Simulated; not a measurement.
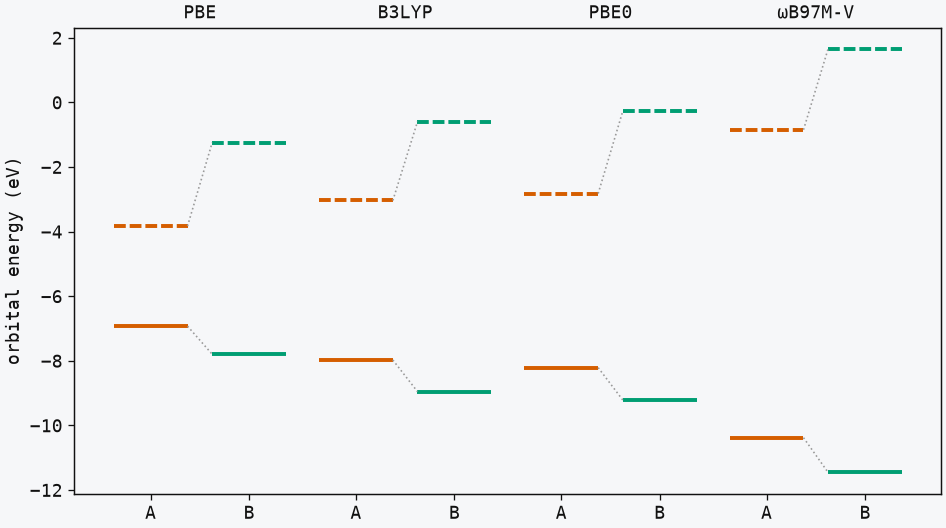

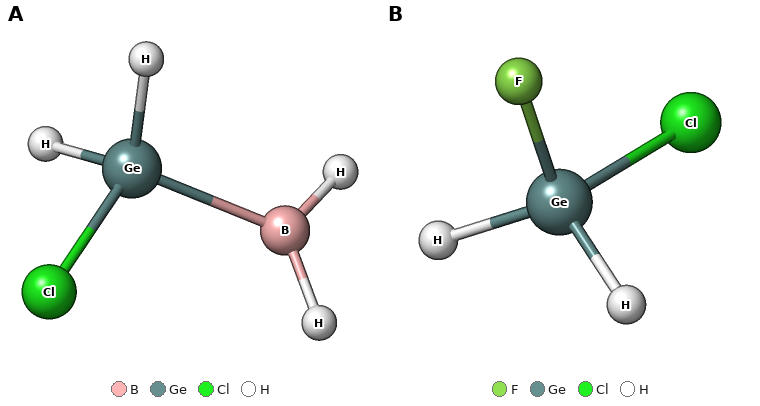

One change: A, BGeH₄Cl (SMILES [BH2][GeH2][Cl]), becomes B, GeH₂ClF (SMILES [F][GeH2][Cl]). BH₂ on Ge is replaced by F. HOMO (solid) and LUMO (dashed) computed in def2-TZVPP at PBE0-D4/def2-TZVP geometries, both minima by their frequencies, gas phase. Empty levels above zero depend strongly on the basis.

### What does the change do to HOMO and LUMO?

PBE: the HOMO falls by 0.87 eV, the LUMO rises by 2.58 eV, and the separation goes from 3.10 to 6.55 eV. B3LYP: the HOMO falls by 0.98 eV, the LUMO rises by 2.44 eV, and the separation goes from 4.94 to 8.36 eV. PBE0: the HOMO falls by 1.00 eV, the LUMO rises by 2.55 eV, and the separation goes from 5.39 to 8.95 eV. ωB97M-V: the HOMO falls by 1.08 eV, the LUMO rises by 2.51 eV, and the separation goes from 9.53 to 13.12 eV.

### Do the functionals agree on the effect?

They agree on the direction for both levels; the HOMO shift lies between −1.08 and −0.87 eV and the LUMO shift between 2.44 and 2.58 eV, while the separations themselves differ by up to 6.6 eV between functionals.
